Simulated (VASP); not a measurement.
# Adsorption sites of OH on Ag(100)

Aim: adsorption energies of OH on the high-symmetry sites of Ag(100), at a coverage of 1/4.

Calculated with VASP 6.6.1; PBEsol; plane waves and PAW (Ag), in the first sound run; inputs show where later runs differ.

### 1. The starting structure

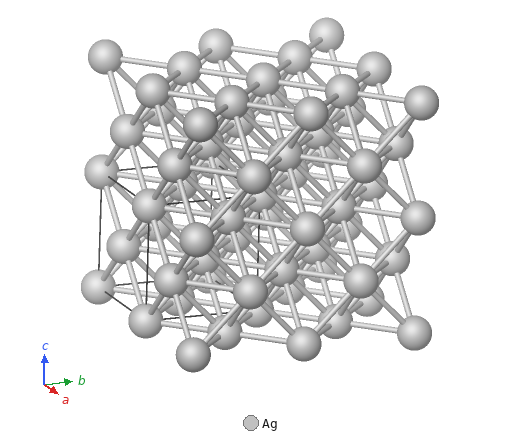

The starting structure, seen slightly off an axis (silver light grey). 2×2×2 cells are drawn. This picture shows the conventional cell, with its axes. Some periodic images of atoms are drawn too.

Coordinates:

```xyz
1
Lattice="0.0000 2.0450 2.0450 2.0450 0.0000 2.0450 2.0450 2.0450 0.0000" Properties=species:S:1:pos:R:3 pbc="T T T"
Ag    0.0000    0.0000    0.0000
```

### 2. The bulk reference, job relaxation, k-mesh 16×16×16

The bulk crystal is relaxed first, so that the slabs are cut at this functional's lattice.

Input file INCAR:

```
SYSTEM = Ag
PREC = Accurate
ENCUT = 570
EDIFF = 1E-06
NELM = 120
ISMEAR = 1
SIGMA = 0.15
LREAL = .FALSE.
ALGO = Normal
GGA = PS
NBANDS = 11
LASPH = .TRUE.
LORBIT = 11
LWAVE = .FALSE.
LCHARG = .FALSE.
KPAR = 4
IBRION = 2
NSW = 30
ISIF = 3
EDIFFG = -0.01
POTIM = 0.4
```

Input file POSCAR:

```
Ag
1.0
    0.0000000000      2.0450000000      2.0450000000
    2.0450000000      0.0000000000      2.0450000000
    2.0450000000      2.0450000000      0.0000000000
Ag
1
Direct
    0.0000000000      0.0000000000      0.0000000000
```

Input file KPOINTS:

```
Automatic mesh
0
Gamma
16 16 16
0 0 0
```

The projector-augmented-wave data sets are Ag (PBE family, release 64).

Launch:

```console
mpirun -np 4 vasp_std
```

Log:

```text
[banner, memory and clock lines left out]
running    4 mpi-ranks, on    1 nodes
 distrk:  each k-point on    1 cores,    4 groups
 distr:  one band on    1 cores,    1 groups

 POSCAR found type information on POSCAR Ag
 POSCAR found :  1 types and       1 ions
|                                                                             |
|               ----> ADVICE to this user running VASP <----                  |
|                                                                             |
|     You enforced a specific xc type in the INCAR file but a different       |
|     [... a line on the potential file left out ...]
|     I HOPE YOU KNOW WHAT YOU ARE DOING!                                     |
|                                                                             |

 LDA part: xc-table for (Slater+PW92), standard interpolation
 POSCAR, INCAR and KPOINTS ok, starting setup
 FFT: planning ... GRIDC
 FFT: planning ... GRID_SOFT
 FFT: planning ... GRID
 WAVECAR not read
 entering main loop
       N       E                     dE             d eps       ncg     rms          rms(c)
DAV:   1     0.516599437234E+02    0.51660E+02   -0.58991E+03  3214   0.974E+02
DAV:   2    -0.291689291549E+01   -0.54577E+02   -0.51886E+02  3541   0.205E+02
DAV:   3    -0.365332340233E+01   -0.73643E+00   -0.73610E+00  3642   0.259E+01
DAV:   4    -0.365550490821E+01   -0.21815E-02   -0.21814E-02  3487   0.145E+00
DAV:   5    -0.365552205279E+01   -0.17145E-04   -0.17144E-04  3615   0.118E-01    0.551E+00
DAV:   6    -0.331953050391E+01    0.33599E+00   -0.14565E+00  3358   0.113E+01    0.330E+00
DAV:   7    -0.330985689485E+01    0.96736E-02   -0.10520E-02  3613   0.100E+00    0.188E+00
DAV:   8    -0.330590692763E+01    0.39500E-02   -0.72881E-04  3448   0.208E-01    0.873E-02
DAV:   9    -0.330591518887E+01   -0.82612E-05   -0.94578E-06  3598   0.241E-02    0.162E-02
DAV:  10    -0.330591745828E+01   -0.22694E-05   -0.22443E-06  3554   0.139E-02    0.392E-03
DAV:  11    -0.330591727843E+01    0.17985E-06   -0.64558E-08  1817   0.229E-03
   1 F= -.33059173E+01 E0= -.33057623E+01  d E =-.330592E+01
 curvature:   0.00 expect dE= 0.000E+00 dE for cont linesearch  0.000E+00
 trial: gam= 0.00000 g(F)=  0.188E-63 g(S)=  0.133E-01 ort = 0.000E+00 (trialstep = 0.100E+01)
 search vector abs. value=  0.133E-01
 bond charge predicted
       N       E                     dE             d eps       ncg     rms          rms(c)
DAV:   1    -0.355256066774E+01   -0.24664E+00   -0.39328E+00  3334   0.211E+01    0.312E+00
DAV:   2    -0.331589602755E+01    0.23666E+00   -0.10033E+00  3295   0.934E+00    0.816E-01
DAV:   3    -0.331144654467E+01    0.44495E-02   -0.78981E-03  3613   0.784E-01    0.530E-01
DAV:   4    -0.331017711454E+01    0.12694E-02   -0.20816E-03  3382   0.340E-01    0.524E-02
DAV:   5    -0.331016828094E+01    0.88336E-05   -0.13092E-05  3487   0.324E-02    0.254E-02
DAV:   6    -0.331017105877E+01   -0.27778E-05   -0.10262E-06  3492   0.857E-03    0.287E-03
DAV:   7    -0.331017116206E+01   -0.10329E-06   -0.29820E-08  1790   0.153E-03
   2 F= -.33101712E+01 E0= -.33099846E+01  d E =-.425388E-02
 trial-energy change:   -0.004254  1 .order   -0.003962   -0.013288    0.005364
 step:   0.7309(harm=  0.7124)  dis= 0.00000  next Energy=    -3.310887 (dE=-0.497E-02)
 bond charge predicted
       N       E                     dE             d eps       ncg     rms          rms(c)
DAV:   1    -0.332812085620E+01   -0.17950E-01   -0.28591E-01  3337   0.580E+00    0.843E-01
DAV:   2    -0.331141210026E+01    0.16709E-01   -0.64902E-02  3298   0.242E+00    0.271E-01
DAV:   3    -0.331100011972E+01    0.41198E-03   -0.89152E-04  3646   0.266E-01    0.179E-01
DAV:   4    -0.331088833138E+01    0.11179E-03   -0.14215E-04  3400   0.985E-02    0.806E-03
DAV:   5    -0.331088866978E+01   -0.33840E-06   -0.21247E-06  3456   0.129E-02
   3 F= -.33108887E+01 E0= -.33107134E+01  d E =-.497139E-02
 curvature:  -0.35 expect dE=-0.179E-05 dE for cont linesearch -0.179E-05
 trial: gam= 0.00000 g(F)=  0.376E-61 g(S)=  0.505E-05 ort =-0.259E-03 (trialstep = 0.946E+00)
 search vector abs. value=  0.505E-05
 reached required accuracy - stopping structural energy minimisation
```

Run time: 16 s. Hardware: 4 MPI ranks of Intel Xeon Platinum 8488C (Sapphire Rapids), shared host; peak memory 0.67 GiB.

Lines that name or quote the potential files are left out of all logs, and their timing lines are given in words.

From OUTCAR (step 2):

```text
ion  position               nearest neighbor table
   1  0.000  0.000  0.000-

  LATTYP: Found a face centered cubic cell.
 ALAT       =     4.0900000000

 Subroutine GETGRP returns: Found 48 space group operations
 (whereof 48 operations were pure point group operations)

The static configuration has the point symmetry O_h .

 Found    145 irreducible k-points:

   k-points           NKPTS =    145   k-points in BZ     NKDIM =    145   number of bands    NBANDS=     11

   dimension x,y,z NGX =    24 NGY =   24 NGZ =   24
   dimension x,y,z NGXF=    48 NGYF=   48 NGZF=   48

   ENCUT  =  570.0 eV  41.89 Ry    6.47 a.u.   5.63  5.63  5.63*2*pi/ulx,y,z

   NELECT =      11.0000    total number of electrons

 k-points in reciprocal lattice and weights: Automatic mesh
   0.00000000  0.00000000  0.00000000       0.000
   0.06250000  0.00000000  0.00000000       0.002
   0.12500000  0.00000000  0.00000000       0.002
   0.18750000  0.00000000  0.00000000       0.002
   0.25000000  0.00000000  0.00000000       0.002
   0.31250000  0.00000000  0.00000000       0.002
   0.37500000  0.00000000  0.00000000       0.002
   0.43750000  0.00000000  0.00000000       0.002
   0.50000000  0.00000000  0.00000000       0.001
[...]
-0.31250000  0.50000000  0.18750000       0.003
  -0.25000000  0.50000000  0.25000000       0.001

 average (electrostatic) potential at core
       1 -70.4446

 E-fermi :   8.5217

 k-point     1 :       0.0000    0.0000    0.0000
  band No.  band energies     occupation
    ...
      2       3.7269      2.00000
      3       3.7269      2.00000
      4       3.7269      2.00000
      5       4.8224      2.00000
      6       4.8224      2.00000
      7      24.6309      0.00000
      8      28.3562      0.00000
      9      28.3562      0.00000
     10      28.3562      0.00000
     11      33.2404      0.00000

 k-point     2 :       0.0625    0.0000    0.0000
  band No.  band energies     occupation
    ...
      2       3.6965      2.00000
      3       3.7625      2.00000
      4       3.7625      2.00000
      5       4.8085      2.00000
      6       4.8085      2.00000
      7      24.6662      0.00000
      8      27.3336      0.00000
      9      28.4183      0.00000
     10      28.4183      0.00000
     11      33.3464      0.00000

 k-point     3 :       0.1250    0.0000    0.0000
  band No.  band energies     occupation
    ...
      2       3.6308      2.00000
      3       3.8508      2.00000
      4       3.8508      2.00000
      5       4.7852      2.00000
      6       4.7852      2.00000
      7      24.2590      0.00000
      8      25.8327      0.00000
      9      28.5658      0.00000
     10      28.5658      0.00000
     11      32.3290      0.00000

  Total        0.0066018      0.0066018      0.0066018     -0.0000000      0.0000000     -0.0000000
  in kB        0.6364657      0.6364657      0.6364657     -0.0000000      0.0000000     -0.0000000
  external PRESSURE =       0.6364657 kB  Pullay stress =       0.0000000 kB

  energy-cutoff  :      570.00
  volume of cell :       16.62
      direct lattice vectors                 reciprocal lattice vectors
     0.000000000  2.025457857  2.025457857    -0.246857765  0.246857765  0.246857765
     2.025457857  0.000000000  2.025457857     0.246857765 -0.246857765  0.246857765
     2.025457857  2.025457857  0.000000000     0.246857765  0.246857765 -0.246857765

 POSITION                                       TOTAL-FORCE (eV/Angst)
 -----------------------------------------------------------------------------------
      0.00000      0.00000      0.00000        -0.000000     -0.000000      0.000000
 -----------------------------------------------------------------------------------
    total drift:                               -0.000000     -0.000000      0.000000

  FREE ENERGIE OF THE ION-ELECTRON SYSTEM (eV)
  ---------------------------------------------------
  free  energy   TOTEN  =        -3.3108886698 eV

  energy  without entropy=       -3.3103627514  energy(sigma->0) =       -3.31071336

 reached required accuracy - stopping structural energy minimisation

 total charge
# of ion       s       p       d       tot
------------------------------------------
    1        0.425   0.319   9.148   9.892

[... 3 further parts left out ...]
```

CONTCAR:

```
Ag
   1.00000000000000
     0.0000000000000000    2.0254578570050130    2.0254578570050130
     2.0254578570050130    0.0000000000000000    2.0254578570050130
     2.0254578570050130    2.0254578570050130    0.0000000000000000
  Ag
     1
Direct
     0.0000000000000000    0.0000000000000000    0.0000000000000000
```

This run has no spin polarisation. Its electron count is odd, so without a moment it is a metal by construction. The PAW data sets were made with PBE, which is usual practice but a small mismatch for other functionals. The run keeps the 48 symmetry operations of its start, so it cannot find a distortion of lower symmetry.

Relaxation path:

```
step  energy less that of the first step (eV)  largest force (eV/Å)  pressure (GPa)  volume (Å³)
   1                                   0.0000                0.0000           -3.17        17.10
   2                                  -0.0043                0.0000            1.33        16.44
   3                                  -0.0050                0.0000            0.06        16.62
```

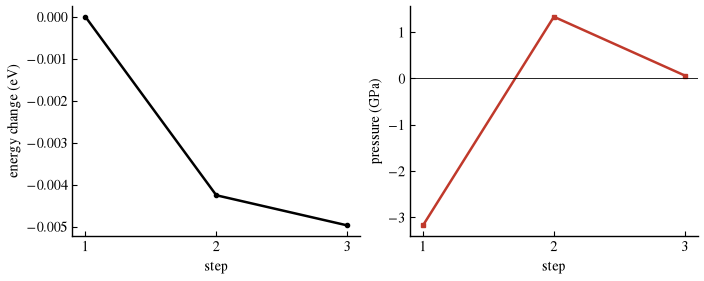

Energy and pressure along the relaxation.

```
conventional cell, symmetrised  before  after  change
                         a (Å)   4.090  4.051  -1.0 %
                         b (Å)   4.090  4.051  -1.0 %
                         c (Å)   4.090  4.051  -1.0 %
              volume (Å³/atom)   17.10  16.62  -2.8 %
```

The relaxed structure:

```xyz
1
Lattice="0.0000 2.0255 2.0255 2.0255 0.0000 2.0255 2.0255 2.0255 0.0000" Properties=species:S:1:pos:R:3 pbc="T T T"
Ag    0.0000    0.0000    0.0000
```

Numbers from this step:

```yaml
electronic_cycles: 23
electrons: 11
free_energy_toten: -3.311 eV
energy_at_zero_smearing: -3.311 eV
fermi_energy: 8.522 eV
metallic: yes
```

The run ended after 3 ionic steps, 0.005 eV below its first step, once forces and stress met EDIFFG = -0.01.

Energy at zero smearing: -3.31071 eV.

### 3. The bulk reference, job self-consistent run, k-mesh 20×20×20

Input file INCAR:

```
SYSTEM = Ag
PREC = Normal
ENCUT = 440
EDIFF = 1E-06
NELM = 120
ISMEAR = 1
SIGMA = 0.15
LREAL = .FALSE.
ALGO = Fast
GGA = PS
NBANDS = 11
LASPH = .TRUE.
LORBIT = 11
LWAVE = .FALSE.
LCHARG = .FALSE.
KPAR = 4
```

Input file POSCAR:

```
Ag
1.0
    0.0000000000      2.0254578570      2.0254578570
    2.0254578570      0.0000000000      2.0254578570
    2.0254578570      2.0254578570      0.0000000000
Ag
1
Direct
    0.0000000000      0.0000000000      0.0000000000
```

Input file KPOINTS:

```
Automatic mesh
0
Gamma
20 20 20
0 0 0
```

Launch:

```console
mpirun -np 4 vasp_std
```

Log:

```text
[banner, memory and clock lines left out]
running    4 mpi-ranks, on    1 nodes
[...]
[... a notice as in an earlier step ...]

 LDA part: xc-table for (Slater+PW92), standard interpolation
 POSCAR, INCAR and KPOINTS ok, starting setup
[...]
entering main loop
       N       E                     dE             d eps       ncg     rms          rms(c)
DAV:   1     0.444586459874E+02    0.44459E+02   -0.50867E+03  5744   0.790E+02
DAV:   2    -0.304045118619E+01   -0.47499E+02   -0.45196E+02  6283   0.185E+02
DAV:   3    -0.366806756285E+01   -0.62762E+00   -0.62731E+00  6363   0.230E+01
DAV:   4    -0.366985059215E+01   -0.17830E-02   -0.17830E-02  6196   0.129E+00
[...]
RMM:   9    -0.331131236633E+01    0.18345E-04   -0.17278E-04  6651   0.123E-01    0.669E-02
RMM:  10    -0.331130992270E+01    0.24436E-05   -0.27800E-05  6592   0.441E-02    0.284E-02
RMM:  11    -0.331131006882E+01   -0.14613E-06   -0.70594E-06  5536   0.177E-02
   1 F= -.33113101E+01 E0= -.33113651E+01  d E =0.165181E-03
```

Run time: 6.2 s. Hardware: 4 MPI ranks; peak memory 0.54 GiB; 22 s of CPU time.

Parts of OUTCAR (step 3):

```text
  Total        0.0269693      0.0269693      0.0269693      0.0000000      0.0000000     -0.0000000
  in kB        2.6000402      2.6000402      2.6000402      0.0000000      0.0000000     -0.0000000
  external PRESSURE =       2.6000402 kB  Pullay stress =       0.0000000 kB

 POSITION                                       TOTAL-FORCE (eV/Angst)
 -----------------------------------------------------------------------------------
      0.00000      0.00000      0.00000         0.000000      0.000000      0.000000
 -----------------------------------------------------------------------------------
    total drift:                                0.000000      0.000000      0.000000

  FREE ENERGIE OF THE ION-ELECTRON SYSTEM (eV)
  ---------------------------------------------------
  free  energy   TOTEN  =        -3.3113100688 eV

  energy  without entropy=       -3.3114752499  energy(sigma->0) =       -3.31136513

[... 3 further parts left out ...]
[key lines of the parts left out:]
E-fermi :   8.5751
```

This step gave:

```yaml
electronic_cycles: 11
fermi_energy: 8.575 eV
```

Energy at zero smearing: -3.31137 eV.

The run ends at a pressure of 0.26 GPa.

(Continued in part 2 of 7.)

[Lines on the potential files, build, host, timing and source positions are cut from VASP's logs without a mark.]

[Logs are printed without paths, hosts, clocks, repeated set-up lines and the standing remarks that a program may print on its own settings, such as how far it seeks lower states.]

[Hosts, paths, dates, database ids (printed as entryN), source tags and the programs' standing remarks are cut or masked in the printed files.]

[Runs that stopped without an error message from VASP are left out.]

[In band tables of VASP the shares of atoms and orbitals are scaled to a sum of 1 inside the atoms' spheres.]
